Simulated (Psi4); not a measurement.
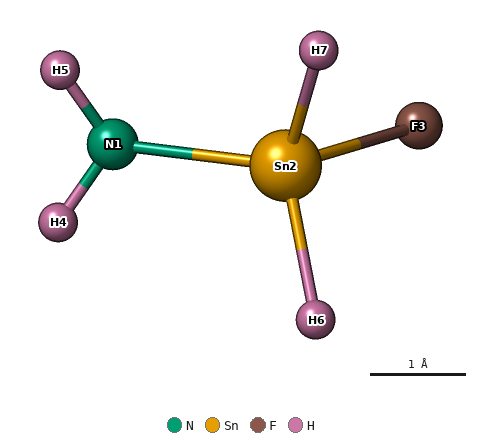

Figure 1. The input geometry (ball-and-stick view, seen at a tilt; atoms are numbered from 1 in the order of the input). Sticks mark near contacts. Bond lengths as drawn: F–Sn 2.21 Å, H–N 1.01 Å, H–Sn 1.70 Å and N–Sn 1.99 Å.

# Single-point calculation, with input and output: SnNH4F

- system: SnNH4F, SMILES [NH2][SnH2][F]
- method: PBE0/def2-SVP, RKS, dispersion D4, core potentials def2 (Psi4 1.11)

**Input (input.inp)**
```
memory 1600 MB

molecule mol {
  N
  Sn 1 1.994971
  F 2 2.2144 1 105.17384
  H 1 1.008162 2 117.73823 3 112.38088
  H 1 1.008049 4 110.28545 2 -139.07396
  H 2 1.699426 1 111.64697 5 136.41402
  H 2 1.699475 6 119.00439 1 132.52765
  symmetry c1
}

set {
  reference rks
}

energy("pbe0-d4/def2-SVP")
```

Launched with:
```bash
psi4 -n 1 input.inp input.out
```

**The program's output**
```
Psi4 1.11 release

   => Loading Basis Set <=

    Name: DEF2-SVP
    Role: ORBITAL
    Keyword: BASIS

    !!!  WARNING: ECP capability is in beta. Please check occupations closely.  !!!

   => PBE0-D4(BJ,EEQ)ATM: Empirical Dispersion <=

        a1 =       0.400856
        a2 =       5.029288
       alp =      16.000000
        s6 =       1.000000
        s8 =       1.200655
        s9 =       1.000000
        ga =       3.000000
        gc =       2.000000
        wf =       6.000000

         ---------------------------------------------------------
                                   SCF
                              RKS Reference
                        1 Threads,   1525 MiB Core
         ---------------------------------------------------------

  ==> Geometry <==

    Molecular point group: c1
    Full point group: C1

    Geometry (in Angstrom), charge = 0, multiplicity = 1:

       Center              X                  Y                   Z               Mass
    ------------   -----------------  -----------------  -----------------  -----------------
         N           -0.000022396678     0.246848663307    -1.863548729614    14.003074004430
         SN          -0.000022396678     0.246848663307     0.131422270386   119.902201630000
         F           -0.000022396678    -1.890348724789     0.711038250424    18.998403162730
         H           -0.825115012812     0.586605228349    -2.332780303100     1.007825032230
         H            0.829304650123     0.575206462902    -2.333187517717     1.007825032230
         H           -1.464724139525     0.838202620329     0.758317821088     1.007825032230
         H            1.463932447569     0.837054425724     0.761270385126     1.007825032230

  Running in c1 symmetry.

  Rotational constants: A =      0.32849  B =      0.15233  C =      0.11195 [cm^-1]
  Rotational constants: A =   9847.75263  B =   4566.65828  C =   3356.13395 [MHz]
  Nuclear repulsion =  137.044181980666423

  Charge       = 0
  Multiplicity = 1
  Electrons    = 42
  Nalpha       = 21
  Nbeta        = 21

  ==> Algorithm <==

  SCF Algorithm Type is DF.
  DIIS enabled.
  MOM disabled.
  Fractional occupation disabled.
  Guess Type is SAD.
  Energy threshold   = 1.00e-06
  Density threshold  = 1.00e-06
  Integral threshold = 1.00e-12

  ==> Primary Basis <==

  Basis Set: DEF2-SVP
    Blend: DEF2-SVP
    Number of shells: 34
    Number of basis functions: 74
    Number of Cartesian functions: 78
    Spherical Harmonics?: true
    Max angular momentum: 2

  Core potential: DEF2-SVP
    Number of shells: 4
    Number of ECP primitives: 18
    Number of ECP core electrons: 28
    Max angular momentum: 3

  ==> DFT Potential <==

   => LibXC <=

    Version 7.1.2

   => Composite Functional: PBE0-D4BJEEQATM <=

    PBE0-d4bjeeqatm Hyb-GGA Exchange-Correlation Functional

    Deriv               =              1
    GGA                 =           TRUE
    Meta                =          FALSE

    Exchange Hybrid     =           TRUE
    MP2 Hybrid          =          FALSE

   => Exchange Functionals <=

    0.7500   Perdew, Burke & Ernzerhof

   => Exact (HF) Exchange <=

    0.2500               HF

   => Correlation Functionals <=

    1.0000   Perdew, Burke & Ernzerhof

   => LibXC Density Thresholds  <==

    XC_HYB_GGA_XC_PBEH:  1.00E-15

   => Molecular Quadrature <=

    Radial Scheme          =       TREUTLER
    Pruning Scheme         =           NONE
    Nuclear Scheme         =       TREUTLER

    Blocking Scheme        =         OCTREE
    BS radius alpha        =              1
    Pruning alpha          =              1
    Radial Points          =             75
    Spherical Points       =            302
    Total Points           =         152429
    Total Blocks           =           1182
    Max Points             =            256
    Max Functions          =             73
    Weights Tolerance      =       1.00E-15

   => Loading Basis Set <=

    Name: (DEF2-SVP AUX)
    Role: JKFIT
    Keyword: DF_BASIS_SCF

  ==> Integral Setup <==

  DFHelper Memory: AOs need 0.021 GiB; user supplied 0.862 GiB.
  SCF_SUBTYPE=INCORE selected. In-core MEM_DF algorithm will be used.
  Using in-core AOs.

  ==> MemDFJK: Density-Fitted J/K Matrices <==

    J tasked:                   Yes
    K tasked:                   Yes
    wK tasked:                   No
    Memory [MiB]:               882
    Algorithm:                 Core
    Schwarz Cutoff:           1E-12
    Mask sparsity (%):       1.0592
    Fitting Condition:        1E-10

   => Auxiliary Basis Set <=

  Basis Set: (DEF2-SVP AUX)
    Blend: DEF2-UNIVERSAL-JKFIT
    Number of shells: 120
    Number of basis functions: 444
    Number of Cartesian functions: 575
    Spherical Harmonics?: true
    Max angular momentum: 5

  Cached 100.0% of DFT collocation blocks in 0.255 [GiB].

  Minimum eigenvalue in the overlap matrix is 2.3935122552E-02.
  Reciprocal condition number of the overlap matrix is 5.2037051240E-03.
    Using symmetric orthogonalization.

  ==> Pre-Iterations <==

  SCF Guess: Superposition of Atomic Densities via on-the-fly atomic UHF (no occupation information).

   -------------------------
    Irrep   Nso     Nmo
   -------------------------
     A         74      74
   -------------------------
    Total      74      74
   -------------------------

  ==> Iterations <==

                           Total Energy        Delta E     RMS |[F,P]|

   @DF-RKS iter SAD:  -369.13896312613434   -3.69139e+02   0.00000e+00
   @DF-RKS iter   1:  -370.67432342074056   -1.53536e+00   1.18843e-02 ADIIS/DIIS
   @DF-RKS iter   2:  -369.77100005644911    9.03323e-01   2.10645e-02 ADIIS/DIIS
   @DF-RKS iter   3:  -370.99602101820750   -1.22502e+00   1.71671e-03 ADIIS/DIIS
   @DF-RKS iter   4:  -371.00236183490301   -6.34082e-03   1.05218e-03 ADIIS/DIIS
   @DF-RKS iter   5:  -371.00408279908584   -1.72096e-03   5.39838e-04 ADIIS/DIIS
   @DF-RKS iter   6:  -371.00477322762151   -6.90429e-04   5.97455e-05 DIIS
   @DF-RKS iter   7:  -371.00478377246060   -1.05448e-05   1.01792e-05 DIIS
   @DF-RKS iter   8:  -371.00478409001636   -3.17556e-07   1.21681e-06 DIIS
   @DF-RKS iter   9:  -371.00478409523072   -5.21436e-09   2.00852e-07 DIIS
  Energy and wave function converged.

  ==> Post-Iterations <==

   Electrons on quadrature grid:
      Ntotal   =   41.9998969078 ; deviation = -1.031e-04

    Orbital Energies [Eh]
    ---------------------

    Doubly Occupied:

       1A    -24.659115     2A    -14.391982     3A     -5.179316
       4A     -3.513610     5A     -3.511577     6A     -3.511017
       7A     -1.086119     8A     -1.081354     9A     -1.077782
      10A     -1.074153    11A     -1.073325    12A     -1.028753
      13A     -0.855296    14A     -0.541311    15A     -0.508200
      16A     -0.399291    17A     -0.370214    18A     -0.349682
      19A     -0.313222    20A     -0.311295    21A     -0.281670

    Virtual:

      22A     -0.029568    23A     -0.000596    24A      0.021083
      25A      0.080252    26A      0.103089    27A      0.126848
      28A      0.185241    29A      0.218225    30A      0.255499
      31A      0.281773    32A      0.323267    33A      0.376668
      34A      0.446243    35A      0.463896    36A      0.579027
      37A      0.603039    38A      0.643699    39A      0.715428
      40A      0.740562    41A      0.815899    42A      0.877374
      43A      0.889670    44A      0.973777    45A      1.282423
      46A      1.290508    47A      1.294579    48A      1.308751
      49A      1.467715    50A      1.479770    51A      1.501696
      52A      1.585033    53A      1.611058    54A      1.665153
      55A      1.745359    56A      1.784611    57A      1.858787
      58A      1.926800    59A      2.129970    60A      2.135170
      61A      2.519081    62A      2.590867    63A      2.720236
      64A      3.102307    65A      3.201305    66A      3.201716
      67A      3.201827    68A      3.205437    69A      3.255938
      70A      3.334862    71A     14.872079    72A     14.901117
      73A     15.387143    74A     51.870169

    Final Occupation by Irrep:
              A
    DOCC [    21 ]
    NA   [    21 ]
    NB   [    21 ]

  @DF-RKS Final Energy:  -371.00478409523072

   => Energetics <=

    Nuclear Repulsion Energy =            137.0441819806664228
    One-Electron Energy =                -866.1229764866349115
    Two-Electron Energy =                 386.0542025950614970
    DFT Exchange-Correlation Energy =     -27.9770069394991268
    Empirical Dispersion Energy =          -0.0031852448245938
    VV10 Nonlocal Energy =                  0.0000000000000000
    Total Energy =                       -371.0047840952307183

Computation Completed

Properties will be evaluated at   0.000000,   0.000000,   0.000000 [a0]

Properties computed using the SCF density matrix

 Multipole Moments:

 ------------------------------------------------------------------------------------
     Multipole            Electronic (a.u.)      Nuclear  (a.u.)        Total (a.u.)
 ------------------------------------------------------------------------------------

 L = 1.  Multiply by 2.5417464519 to convert [e a0] to [Debye]
 Dipole X            :         -0.0021658            0.0048129            0.0026471
 Dipole Y            :         15.1672189          -13.2610748            1.9061441
 Dipole Z            :         12.4158036          -13.0402186           -0.6244150
 Magnitude           :                                                    2.0058132

 ------------------------------------------------------------------------------------

	total time  =          7 seconds =       0.12 minutes

    Psi4 run time: 0:00:07.30
```

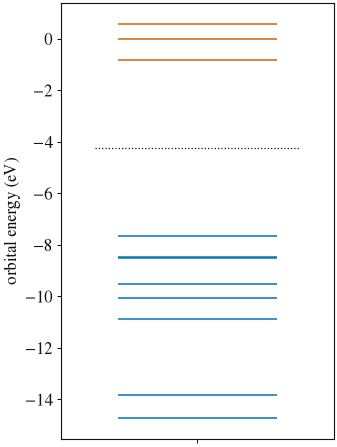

Figure 2. Orbital energies near the frontier; the dotted line parts filled from empty levels, and levels within 0.02 eV of each other stand side by side. Highest filled −7.66 eV, lowest empty −0.80 eV, 6.86 eV apart.

**Key numbers**

```json
{"quantity": "outcome", "value": "converged"}
{"quantity": "total energy", "value": "−371.004784 hartree"}
{"quantity": "dispersion energy", "value": "−0.003185 hartree"}
{"quantity": "basis functions", "value": "74"}
{"quantity": "HOMO", "value": "−7.66 eV"}
{"quantity": "LUMO", "value": "−0.80 eV"}
{"quantity": "dipole moment", "value": "5.10 D"}
{"quantity": "hardware", "value": "1 thread of AMD EPYC (Zen 3), 176 GiB of memory available, shared host"}
{"quantity": "wall time", "value": "9 s"}
{"quantity": "peak memory", "value": "0.49 GiB"}
```
